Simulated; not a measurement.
# Electron bands of In₂Se₂ monolayer in an electric field

In₂Se₂ monolayer, a = 4.027 Å in the plane. A PBE calculation by the program (a plane-wave cutoff of 420 eV and 12 × 12 × 1 k-points). The field stands at right angles to the layer. Each panel has its zero at its own valence-band top.

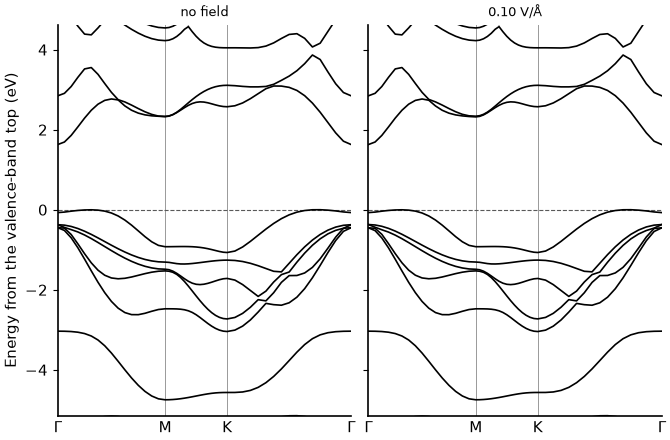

```
   field  gap on the path (eV)  smallest vertical gap (eV)                                     valence top  conduction bottom
no field                  1.63                        1.70  between Γ and K (about 25 % of the way from Γ)                  Γ
0.10 V/Å                  1.63                        1.70  between Γ and K (about 25 % of the way from Γ)                  Γ
```

The gap on this path changes by less than 0.01 eV. PBE as a rule gives too small a gap, so the measured one is probably larger. Spin–orbit coupling is left out.

Run times and hardware (PBE-D3(BJ), InSe, 4 atoms, k-mesh 12×12×1, cutoff 420 eV), all on 2 threads of Arm Neoverse V1, shared host:

| run | wall time |
| --- | --- |
| SCF, bands and DOS | 26 s |
| SCF and bands | 30 s |
